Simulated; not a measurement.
A series of calculations on AlH2F

### Relaxation

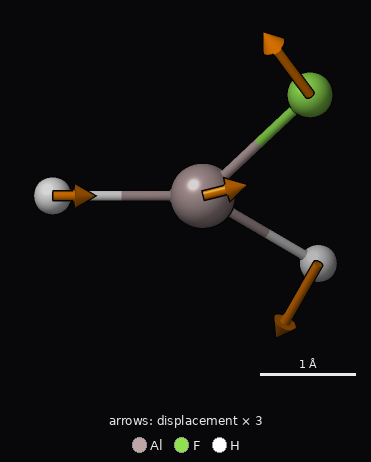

This is a relaxation of AlH₂F. The starting structure is drawn; orange arrows show the displacements, magnified 3 times. The two geometries are superimposed by the best rigid fit.

Style: ball-and-stick. Shown from a free direction.

The run was meant to prepare an end point of a later path (reaction) calculation, from a guessed geometry; whether the relaxed structure still is that end point isn't judged here.

Level of theory: RKS PBE/def2-SVP.

The input:
```yaml
crystal:
  periodic: [false, false, false]
  atoms:
    - { symbol: Al, position_ang: [0.274178, 0.0, 0.06073] }
    - { symbol: F, position_ang: [0.728259, 0.0, 1.67085] }
    - { symbol: H, position_ang: [1.794849, 0.0, -0.23252] }
    - { symbol: H, position_ang: [-1.185186, 0.0, -0.56826] }
basis:
  gaussian: { orbitals: def2-SVP }
hamiltonian:
  xc: pbe
relax:
  f_tol: 0.03
  max_steps: 50
output:
  orbitals: {}
```

Run as
```bash
dft run input.yaml --threads 1 --pin off --max-ram 2048MiB --backend cpu --events-out ev --progress --plain --runs-dir out
```

### Describe the change and its energy.

After 4 accepted moves (5 points after the start) the energy has fallen by 13.6 kcal/mol. Largest force component: 1.6 eV/Å at the start, 0.00061 eV/Å at the end. The line search rejected the trial step at point 3 of the run, counted from 0. The atom that moves furthest after the best rigid fit is H3 (0.35 Å). By element the largest moves are H 0.35 Å, F 0.33 Å, Al 0.17 Å. Among the contacts that change: Al1–H3 1.549 → 1.592 Å, Al1–F2 1.673 → 1.681 Å. Among the angles between lasting bonds that change: F2–Al1–H3 85.2° → 116.7°, H3–Al1–H4 145.8° → 126.6°, F2–Al1–H4 129.1° → 116.7°.

### Relaxation

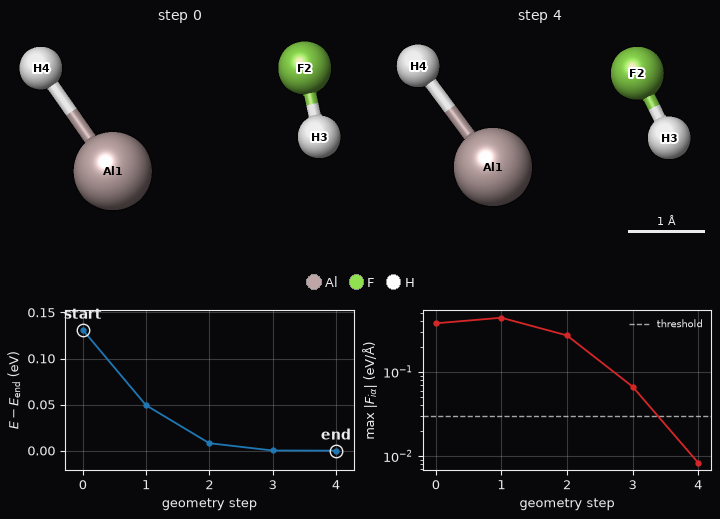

First and last geometry of a relaxation of AlH$_{2}$F, with the history of the run. The picture is a ball-and-stick view, seen face on.

The run was meant to prepare an end point of a later path (reaction) calculation, from a guessed geometry; whether the relaxed structure still is that end point isn't judged here.

Method: RKS PBE/def2-SVP. Settings: no spin polarisation; force threshold 0.03 eV/Å; at most 50 steps.

Question: Read the history and describe the run.

Answer: It converged. The energy falls by 0.131 eV in 4 geometry steps. Largest force component: 0.38 eV/Å at the start, 0.0084 eV/Å at the end. F2 moves most after the best rigid fit: 0.37 Å. By element the largest moves are F 0.37 Å, Al 0.27 Å, H 0.23 Å. Among the contacts that change: Al1–F2 2.881 → 2.277 Å, Al1–H3 2.760 → 2.356 Å, F2–H3 0.935 → 0.955 Å. The run took 4.2 s on 1 thread of Arm Neoverse V1 (shared host), peak memory 0.098 GiB.

Limits of the set-up: the start holds two separate molecules, 2.8 Å apart at their closest, whose relative position is a soft coordinate and is computed without a dispersion correction.

### Path

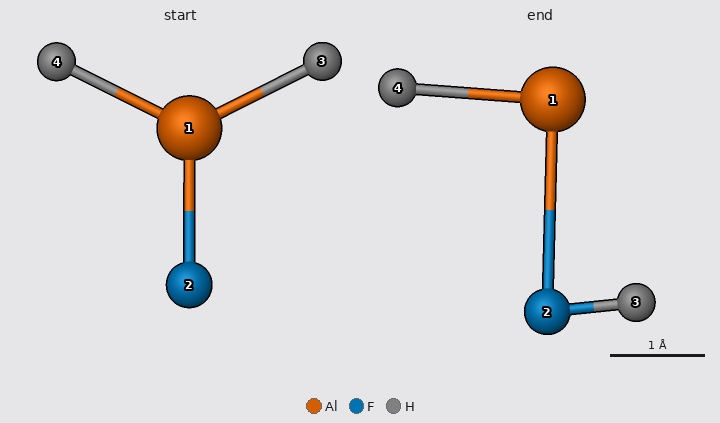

The two relaxed end points of a path for AlH₂F. The picture is a ball-and-stick view, seen face on.

Level of theory: RKS PBE/def2-SVP.

Run with 9 movable images; climbing image; force threshold 0.05 eV/Å; iteration limit 60.

Start:
```xyz
4

Al    0.4014    0.0000    0.1703
F     0.4443    0.0000    1.8509
H     1.8043    0.0000   -0.5815
H    -1.0380    0.0000   -0.5088
```

End:
```xyz
4

Al    0.0886    0.0000   -0.8227
F     1.0846    0.0000    1.2253
H     1.8839    0.0000    0.7023
H    -1.4450    0.0000   -0.1742
```

What barrier does the band find between them, and by what path?

Answer. The energy climbs by 69.1 kcal/mol to image 7 and then falls by 4.9 kcal/mol, so the end point sits at +64.2 kcal/mol. A hydrogen atom shifts from one atom to another. Breaking: Al1–H3 (1.59 → 1.76 at the top → 2.36 Å). Forming: F2–H3 (2.79 → 1.19 at the top → 0.96 Å). The band converged in 9 iterations, with a climbing image at the top.

Energies of the converged images:

```csv
image,path (Å),E (kcal/mol)
0,0.00,0.0
1,0.22,2.0
2,0.43,8.1
3,0.65,18.6
4,0.87,33.0
5,1.09,49.5
6,1.30,63.5
7,1.52,69.1
8,1.71,66.7
9,1.89,64.6
10,2.08,64.2
```

The geometry at the top of the path:

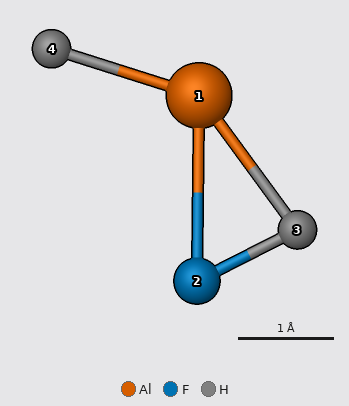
